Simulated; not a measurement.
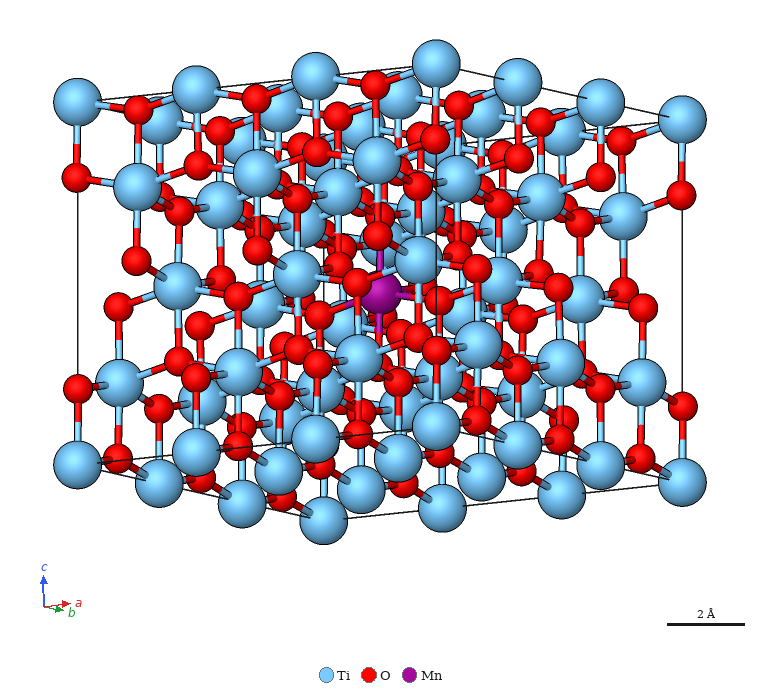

*The starting structure (ball-and-stick view of the cell of the calculation, seen at an oblique angle).*

Near neighbours in the crystal (not all of them lie inside the picture): Ti has 6 O at 1.87 to 2.04 Å; O has 3 Ti at 1.87 to 2.04 Å; O has 1 Mn at 1.90 to 1.99 Å and 2 Ti at 1.88 to 2.02 Å; Mn has 6 O at 1.90 to 1.99 Å.

Ti₃₅MnO₇₂: geometry relaxation (part 1 of 3)

Ti₃₅MnO₇₂ (defect cell, 108 atoms in the cell), computed with DFT, PBEsol, PAW, plane waves.

Input file
```yaml
crystal:
  lattice:
    - [11.311282, 0.000005, -0.000027]
    - [0.000005, 11.311282, -0.000027]
    - [-0.000023, -0.000023, 9.548388]
  atoms:
    - { symbol: Ti, position: [0.999605, 0.000874, 0.000940] }
    - { symbol: Ti, position: [0.000275, 0.331559, 0.000638] }
    - { symbol: Ti, position: [0.001114, 0.667277, 0.995730] }
    - { symbol: Ti, position: [0.332543, 0.998078, 0.999697] }
    - { symbol: Ti, position: [0.333690, 0.331277, 0.998954] }
    - { symbol: Ti, position: [0.333716, 0.666464, 0.999711] }
    - { symbol: Ti, position: [0.665437, 0.997701, 0.001227] }
    - { symbol: Ti, position: [0.665131, 0.333744, 0.000104] }
    - { symbol: Ti, position: [0.669583, 0.666402, 0.999213] }
    - { symbol: Ti, position: [0.002895, 0.166174, 0.251069] }
    - { symbol: Ti, position: [0.002744, 0.502249, 0.252664] }
    - { symbol: Ti, position: [0.002057, 0.833045, 0.249674] }
    - { symbol: Ti, position: [0.333151, 0.168596, 0.247064] }
    - { symbol: Ti, position: [0.335886, 0.497568, 0.251106] }
    - { symbol: Ti, position: [0.333741, 0.836451, 0.249384] }
    - { symbol: Ti, position: [0.670112, 0.166260, 0.248664] }
    - { symbol: Ti, position: [0.663900, 0.500278, 0.251052] }
    - { symbol: Ti, position: [0.667322, 0.831951, 0.253025] }
    - { symbol: Ti, position: [0.167185, 0.000277, 0.748634] }
    - { symbol: Ti, position: [0.166774, 0.334936, 0.750435] }
    - { symbol: Ti, position: [0.167482, 0.668548, 0.750605] }
    - { symbol: Ti, position: [0.500906, 0.000031, 0.750869] }
    - { symbol: Ti, position: [0.495884, 0.335024, 0.752007] }
    - { symbol: Ti, position: [0.499253, 0.668023, 0.749828] }
    - { symbol: Ti, position: [0.834867, 0.000587, 0.751365] }
    - { symbol: Ti, position: [0.831293, 0.331018, 0.751287] }
    - { symbol: Ti, position: [0.834976, 0.667812, 0.752798] }
    - { symbol: Ti, position: [0.165328, 0.165970, 0.500815] }
    - { symbol: Ti, position: [0.165470, 0.502961, 0.502532] }
    - { symbol: Ti, position: [0.170196, 0.834687, 0.498762] }
    - { symbol: Ti, position: [0.498117, 0.167214, 0.498676] }
    - { symbol: Ti, position: [0.501586, 0.835936, 0.497692] }
    - { symbol: Ti, position: [0.836467, 0.167682, 0.501884] }
    - { symbol: Ti, position: [0.830860, 0.499488, 0.496872] }
    - { symbol: Ti, position: [0.833645, 0.829856, 0.496618] }
    - { symbol: O, position: [0.000884, 0.001004, 0.209705] }
    - { symbol: O, position: [0.998933, 0.332989, 0.206373] }
    - { symbol: O, position: [0.001651, 0.665177, 0.207644] }
    - { symbol: O, position: [0.332142, 0.997788, 0.204363] }
    - { symbol: O, position: [0.334214, 0.335218, 0.206205] }
    - { symbol: O, position: [0.332959, 0.668201, 0.211499] }
    - { symbol: O, position: [0.668905, 0.001948, 0.207078] }
    - { symbol: O, position: [0.667515, 0.331832, 0.207966] }
    - { symbol: O, position: [0.668524, 0.668178, 0.204532] }
    - { symbol: O, position: [0.999782, 0.167053, 0.461065] }
    - { symbol: O, position: [0.999117, 0.497690, 0.460098] }
    - { symbol: O, position: [0.004643, 0.834373, 0.454695] }
    - { symbol: O, position: [0.334542, 0.165586, 0.454430] }
    - { symbol: O, position: [0.332332, 0.498273, 0.454107] }
    - { symbol: O, position: [0.331495, 0.830994, 0.454524] }
    - { symbol: O, position: [0.666565, 0.164736, 0.457245] }
    - { symbol: O, position: [0.666074, 0.499691, 0.459377] }
    - { symbol: O, position: [0.668564, 0.835619, 0.459721] }
    - { symbol: O, position: [0.998082, 0.166916, 0.043858] }
    - { symbol: O, position: [0.001279, 0.499790, 0.041761] }
    - { symbol: O, position: [0.998681, 0.832400, 0.040749] }
    - { symbol: O, position: [0.331746, 0.168748, 0.043219] }
    - { symbol: O, position: [0.333558, 0.500830, 0.043004] }
    - { symbol: O, position: [0.335408, 0.836276, 0.043580] }
    - { symbol: O, position: [0.667893, 0.166534, 0.040248] }
    - { symbol: O, position: [0.668240, 0.497611, 0.039714] }
    - { symbol: O, position: [0.665578, 0.834101, 0.041196] }
    - { symbol: O, position: [0.997048, 0.000453, 0.792767] }
    - { symbol: O, position: [0.001319, 0.334047, 0.791199] }
    - { symbol: O, position: [0.001251, 0.667035, 0.790950] }
    - { symbol: O, position: [0.333215, 0.006121, 0.791875] }
    - { symbol: O, position: [0.328975, 0.332452, 0.790431] }
    - { symbol: O, position: [0.331702, 0.666745, 0.793343] }
    - { symbol: O, position: [0.668094, 0.000037, 0.792450] }
    - { symbol: O, position: [0.665980, 0.332506, 0.791336] }
    - { symbol: O, position: [0.666636, 0.667453, 0.791417] }
    - { symbol: O, position: [0.169746, 0.165199, 0.293341] }
    - { symbol: O, position: [0.166529, 0.498731, 0.293812] }
    - { symbol: O, position: [0.164149, 0.832346, 0.290164] }
    - { symbol: O, position: [0.502817, 0.165636, 0.290160] }
    - { symbol: O, position: [0.498152, 0.495529, 0.294322] }
    - { symbol: O, position: [0.500114, 0.835018, 0.289701] }
    - { symbol: O, position: [0.835298, 0.167659, 0.288581] }
    - { symbol: O, position: [0.835162, 0.497233, 0.291888] }
    - { symbol: O, position: [0.835094, 0.836065, 0.292692] }
    - { symbol: O, position: [0.169030, 0.000540, 0.960542] }
    - { symbol: O, position: [0.167765, 0.334264, 0.954775] }
    - { symbol: O, position: [0.166976, 0.668026, 0.961808] }
    - { symbol: O, position: [0.498775, 0.000136, 0.956574] }
    - { symbol: O, position: [0.499353, 0.330968, 0.959289] }
    - { symbol: O, position: [0.498534, 0.668254, 0.956052] }
    - { symbol: O, position: [0.831633, 0.997862, 0.958706] }
    - { symbol: O, position: [0.835339, 0.332608, 0.953980] }
    - { symbol: O, position: [0.834582, 0.665883, 0.959141] }
    - { symbol: O, position: [0.165687, 0.997877, 0.545136] }
    - { symbol: O, position: [0.171423, 0.333532, 0.543516] }
    - { symbol: O, position: [0.163127, 0.668566, 0.542661] }
    - { symbol: O, position: [0.500184, 0.001756, 0.539278] }
    - { symbol: O, position: [0.499718, 0.332080, 0.546173] }
    - { symbol: O, position: [0.505192, 0.665917, 0.538646] }
    - { symbol: O, position: [0.836254, 0.001276, 0.543904] }
    - { symbol: O, position: [0.830979, 0.333582, 0.541878] }
    - { symbol: O, position: [0.829788, 0.665035, 0.541734] }
    - { symbol: O, position: [0.169660, 0.166986, 0.706946] }
    - { symbol: O, position: [0.163725, 0.501025, 0.707345] }
    - { symbol: O, position: [0.165943, 0.832937, 0.707584] }
    - { symbol: O, position: [0.499774, 0.164993, 0.706458] }
    - { symbol: O, position: [0.501035, 0.499586, 0.708167] }
    - { symbol: O, position: [0.498640, 0.835922, 0.710042] }
    - { symbol: O, position: [0.835369, 0.166120, 0.705238] }
    - { symbol: O, position: [0.831193, 0.500978, 0.708780] }
    - { symbol: O, position: [0.831105, 0.831528, 0.707051] }
    - { symbol: Mn, position: [0.499414, 0.501183, 0.500264], spin: 1 }
  symmetry: { detect: false }
kpoints:
  mp_grid: { grid: [1, 1, 1], shift: [0.25, 0.25, 0.25] }
hamiltonian:
  xc: pbesol
magnetization:
  spin_polarized: true
  initial_magnetization: 1
  spin_locking: { lock_magnetization: hard }
scf:
  occupations: { method: fermi_dirac, width: 0.01 }
relax:
  f_tol: 0.03
  max_steps: 80
  escape_saddle: false
  adjacent_minimum: "off"
output:
  forces: true
  eigenvalues: true
  populations: true
```

Machine: 1 × NVIDIA H100 80GB HBM3, 11 threads of AMD EPYC, 170 GiB of memory available, shared host.

Launch command:
```bash
dft run in.yaml --threads 11 --pin off --max-ram 161500MiB --runs-dir r --events-out ev --progress --plain --backend cuda --devices 0, --max-vram 75GiB
```

The program's output
```
Pseudopotentials: kind: paw
Functional definition: PBEsol
  exchange = pbesol_x
  correlation = pbesol_c
Crystal: 108 atoms, lattice volume = 1221.669 Å³
Basis set: ecut = 420 eV, 23803 PW (Γ), exchange–correlation on 160×160×128 points (8 copies of the dense FFT grid, shifted against one another)
Bands: 542, of which v1, the nominal top of the filled ones, is band 434 counted from 1 (433 counted from 0)
Symmetry: 1 space group operations
k-points: 1
Non-local potential: Ti, projectors of the file, l = 0: 3, l = 1: 2, l = 2: 3, l = 3: 1
Non-local potential: O, projectors of the file, l = 0: 2, l = 1: 2, l = 2: 1
Non-local potential: Mn, projectors of the file, l = 0: 3, l = 1: 2, l = 2: 3, l = 3: 1
PAW form: soft (Blöchl's): semilocal exchange-correlation on the pseudo side does not see the compensation charge
PAW frozen core: Ti, regenerated for the run's functional, and the local potential with it (the file was generated under x = pbe(κ = 0.804, μ = 0.2195149727645171), c = pbe(β = 0.06672455060314922))
PAW frozen core: O, regenerated for the run's functional, and the local potential with it (the file was generated under x = pbe(κ = 0.804, μ = 0.2195149727645171), c = pbe(β = 0.06672455060314922))
PAW frozen core: Mn, regenerated for the run's functional, and the local potential with it (the file was generated under x = pbe(κ = 0.804, μ = 0.2195149727645171), c = pbe(β = 0.06672455060314922))
PAW one-centre angular grid: Ti, 590 points (default); XC on 64 Gauss nodes
PAW one-centre angular grid: O, 110 points (default); XC on 64 Gauss nodes
PAW one-centre angular grid: Mn, 590 points (default); XC on 64 Gauss nodes
Initial density: superposition of atomic densities (chi_scale 0.1, normalization cell, long waves kept (reshape's long-wave potential 0.13 eV rms))
Starting moments: Σ|m| = 1 μB on 1 of 108 sites
Initial wavefunctions: pseudopotential atomic-orbital guess
Functional: x = pbesol(κ = 0.804, μ = 0.12345679012345678), c = pbesol(β = 0.046)
SCF iter   1: F=—  HF=-130995.621789 eV  |F-HF|=—  |Δ(HF+E_count)|=         —  Δρ=5.82e-2 (↑4.51e-2 ↓5.82e-2)  dr2=1.69e2  dr2_m=7.19e-1  M=1.000 μB ∫|m|=1.189 μB  β_m=0.30  ethr=3.10e-3  ⟨swp⟩=4.5  Hψ=3428  notcnv=0  defer=27
preconditioner: auto → Resta (q_TF=auto, 2.577 Å⁻¹)  ε∞=7.9  [insulator: Δε(μ)=0.037 eV  Ē_g=9.709 eV  σ=0.010 eV  W_gap=0.73  n_scr=346 (ndim 8)  ℏωp=25.6 eV  f_vac=0.000  D(μ)=32.55/eV (n_scr^D=226)  ε∞_Penn≈7.9]
spin=Collinear: Resta preconditioning applied to the charge; magnetization (m = ρ↑ − ρ↓) channel mixes plain (no charge-response kernel on spin).
SCF iter   2: F=—  HF=-131001.564562 eV  |F-HF|=—  |Δ(HF+E_count)|=    5.94e0  Δρ=6.30e-2 (↑6.30e-2 ↓4.85e-2)  dr2=2.04e2  dr2_m=6.98e-1  M=1.000 μB ∫|m|=1.091 μB  β_m=0.24  ethr=3.10e-3  ⟨swp⟩=2.0  Hψ=2146  notcnv=0  defer=186
SCF iter   3: F=—  HF=-130985.860273 eV  |F-HF|=—  |Δ(HF+E_count)|=    1.57e1  Δρ=2.07e-2 (↑2.07e-2 ↓2.03e-2)  dr2=1.90e1  dr2_m=2.18e-1  M=1.000 μB ∫|m|=1.186 μB  β_m=0.29  ethr=3.10e-3  ⟨swp⟩=3.0  Hψ=2153  notcnv=0  defer=191
SCF iter   4: F=—  HF=-130984.707506 eV  |F-HF|=—  |Δ(HF+E_count)|=    1.15e0  Δρ=1.76e-2 (↑1.76e-2 ↓1.74e-2)  dr2=1.13e1  dr2_m=1.92e-1  M=1.000 μB ∫|m|=1.418 μB  β_m=0.35  ethr=2.19e-3  ⟨swp⟩=2.5  Hψ=2056  notcnv=0  defer=205
SCF iter   5: F=—  HF=-130983.649944 eV  |F-HF|=—  |Δ(HF+E_count)|=    1.06e0  Δρ=1.14e-2 (↑1.01e-2 ↓1.14e-2)  dr2=5.24e0  dr2_m=1.91e-1  M=1.000 μB ∫|m|=1.927 μB  β_m=0.43  ethr=1.31e-3  ⟨swp⟩=2.0  Hψ=2054  notcnv=0  defer=206
SCF iter   6: F=—  HF=-130983.205398 eV  |F-HF|=—  |Δ(HF+E_count)|=   4.45e-1  Δρ=5.14e-3 (↑5.14e-3 ↓4.95e-3)  dr2=5.78e-1  dr2_m=1.59e-1  M=1.000 μB ∫|m|=1.970 μB  β_m=0.49  ethr=6.04e-4  ⟨swp⟩=3.5  Hψ=1768  notcnv=0  defer=206
SCF iter   7: F=—  HF=-130983.302491 eV  |F-HF|=—  |Δ(HF+E_count)|=   9.71e-2  Δρ=4.39e-3 (↑2.66e-3 ↓4.39e-3)  dr2=3.08e-1  dr2_m=6.34e-2  M=1.000 μB ∫|m|=1.981 μB  β_m=0.59  ethr=6.66e-5  ⟨swp⟩=3.0  Hψ=1906  notcnv=0  defer=206
SCF iter   8: F=—  HF=-130983.395148 eV  |F-HF|=—  |Δ(HF+E_count)|=   9.27e-2  Δρ=2.17e-3 (↑1.48e-3 ↓2.17e-3)  dr2=7.41e-2  dr2_m=1.49e-2  M=1.000 μB ∫|m|=1.938 μB  β_m=0.62  ethr=3.56e-5  ⟨swp⟩=3.5  Hψ=1915  notcnv=0  defer=206
SCF iter   9: F=—  HF=-130983.432585 eV  |F-HF|=—  |Δ(HF+E_count)|=   3.74e-2  Δρ=1.66e-3 (↑1.04e-3 ↓1.66e-3)  dr2=5.06e-2  dr2_m=4.16e-3  M=1.000 μB ∫|m|=1.925 μB  β_m=0.67  ethr=8.55e-6  ⟨swp⟩=3.0  Hψ=1765  notcnv=0  defer=206
SCF iter  10: F=—  HF=-130983.441013 eV  |F-HF|=—  |Δ(HF+E_count)|=   8.43e-3  Δρ=6.67e-4 (↑6.67e-4 ↓6.50e-4)  dr2=6.24e-3  dr2_m=5.86e-4  M=1.000 μB ∫|m|=1.903 μB  β_m=0.68  ethr=5.84e-6  ⟨swp⟩=3.5  Hψ=1767  notcnv=0  defer=206
SCF iter  11: F=—  HF=-130983.434407 eV  |F-HF|=—  |Δ(HF+E_count)|=   6.61e-3  Δρ=3.80e-4 (↑3.55e-4 ↓3.80e-4)  dr2=2.31e-3  dr2_m=2.47e-4  M=1.000 μB ∫|m|=1.899 μB  β_m=0.74  ethr=7.19e-7  ⟨swp⟩=2.0  Hψ=2044  notcnv=0  defer=206
SCF iter  12: F=—  HF=-130983.434220 eV  |F-HF|=—  |Δ(HF+E_count)|=   1.87e-4  Δρ=2.22e-4 (↑1.52e-4 ↓2.22e-4)  dr2=8.10e-4  dr2_m=1.04e-4  M=1.000 μB ∫|m|=1.897 μB  β_m=0.85  ethr=2.67e-7  ⟨swp⟩=2.0  Hψ=1754  notcnv=0  defer=206
SCF iter  13: F=—  HF=-130983.434271 eV  |F-HF|=—  |Δ(HF+E_count)|=   5.08e-5  Δρ=1.33e-4 (↑8.14e-5 ↓1.33e-4)  dr2=1.93e-4  dr2_m=7.39e-5  M=1.000 μB ∫|m|=1.897 μB  β_m=0.92  ethr=9.34e-8  ⟨swp⟩=2.5  Hψ=1757  notcnv=0  defer=206
SCF iter  14: F=—  HF=-130983.434385 eV  |F-HF|=—  |Δ(HF+E_count)|=   1.14e-4  Δρ=1.04e-4 (↑9.83e-5 ↓1.04e-4)  dr2=1.88e-4  dr2_m=7.16e-5  M=1.000 μB ∫|m|=1.897 μB  β_m=0.96  ethr=2.22e-8  ⟨swp⟩=2.5  Hψ=1757  notcnv=0  defer=206
SCF iter  15: F=—  HF=-130983.434561 eV  |F-HF|=—  |Δ(HF+E_count)|=   1.77e-4  Δρ=1.39e-4 (↑7.12e-5 ↓1.39e-4)  dr2=1.93e-4  dr2_m=6.24e-5  M=1.000 μB ∫|m|=1.900 μB  β_m=0.26  ethr=2.16e-8  ⟨swp⟩=2.5  Hψ=1761  notcnv=0  defer=206
SCF iter  16: F=—  HF=-130983.434629 eV  |F-HF|=—  |Δ(HF+E_count)|=   6.78e-5  Δρ=9.64e-5 (↑5.42e-5 ↓9.64e-5)  dr2=1.32e-5  dr2_m=6.09e-5  M=1.000 μB ∫|m|=1.900 μB  β_m=0.80  ethr=2.60e-9  ⟨swp⟩=9.0  Hψ=5676  notcnv=0
SCF iter  17: F=—  HF=-130983.434843 eV  |F-HF|=—  |Δ(HF+E_count)|=   2.14e-4  Δρ=7.38e-5 (↑7.38e-5 ↓6.92e-5)  dr2=9.99e-6  dr2_m=5.48e-5  M=1.000 μB ∫|m|=1.903 μB  β_m=0.44  ethr=1.52e-9  ⟨swp⟩=6.0  Hψ=4298  notcnv=0
SCF iter  18: F=—  HF=-130983.435011 eV  |F-HF|=—  |Δ(HF+E_count)|=   1.69e-4  Δρ=7.26e-5 (↑5.98e-5 ↓7.26e-5)  dr2=6.13e-6  dr2_m=4.82e-5  M=1.000 μB ∫|m|=1.905 μB  β_m=0.27  ethr=1.15e-9  ⟨swp⟩=6.0  Hψ=4296  notcnv=0
SCF iter  19: F=—  HF=-130983.435187 eV  |F-HF|=—  |Δ(HF+E_count)|=   1.76e-4  Δρ=6.75e-5 (↑5.58e-5 ↓6.75e-5)  dr2=3.67e-6  dr2_m=4.21e-5  M=1.000 μB ∫|m|=1.907 μB  β_m=0.12  ethr=7.07e-10  ⟨swp⟩=6.0  Hψ=4298  notcnv=0
SCF iter  20: F=—  HF=-130983.435367 eV  |F-HF|=—  |Δ(HF+E_count)|=   1.80e-4  Δρ=6.31e-5 (↑5.09e-5 ↓6.31e-5)  dr2=2.83e-6  dr2_m=3.60e-5  M=1.000 μB ∫|m|=1.909 μB  β_m=0.51  ethr=4.24e-10  ⟨swp⟩=6.0  Hψ=4298  notcnv=0
at 1 of the mixer's solves, the last at iteration 22, it left a direction of its history that read negative out of its fit and stepped the other way along it
relax step   1: F+E_penalty+E_count = -130983.43629825 eV  Δ(F+E_penalty+E_count) = +0.000e0 eV  max|allowed force component| = 1.395e0 eV/Å  Δτ_max = 0.0000 Å  (29 SCF iters, dr2 threshold 2.25e-5 eV, accepted)
Initial density: handed on by an earlier stage of this run
Starting moments: Σ|m| = 1 μB on 1 of 108 sites; this step starts from the density that it was given
Initial wavefunctions: those handed on with the density
preconditioner: auto → Resta (q_TF=auto, 2.577 Å⁻¹)  ε∞=8.1  [insulator: Δε(μ)=0.989 eV  Ē_g=9.621 eV  σ=0.010 eV  W_gap=1.00  n_scr=346 (ndim 8)  ℏωp=25.6 eV  f_vac=0.097  D(μ)=0.00/eV (n_scr^D=0)  ε∞_Penn≈8.1]
spin=Collinear: Resta preconditioning applied to the charge; magnetization (m = ρ↑ − ρ↓) channel mixes plain (no charge-response kernel on spin).
relax step   2: F+E_penalty+E_count = -130984.26457040 eV  Δ(F+E_penalty+E_count) = -8.283e-1 eV  max|allowed force component| = 7.197e-1 eV/Å  Δτ_max = 0.0592 Å  (7 SCF iters, dr2 threshold 1.00e-4 eV, accepted)
preconditioner: auto → Resta (q_TF=auto, 2.577 Å⁻¹)  ε∞=8.1  [insulator: Δε(μ)=0.949 eV  Ē_g=9.618 eV  σ=0.010 eV  W_gap=1.00  n_scr=346 (ndim 8)  ℏωp=25.6 eV  f_vac=0.097  D(μ)=0.00/eV (n_scr^D=0)  ε∞_Penn≈8.1]
spin=Collinear: Resta preconditioning applied to the charge; magnetization (m = ρ↑ − ρ↓) channel mixes plain (no charge-response kernel on spin).
```
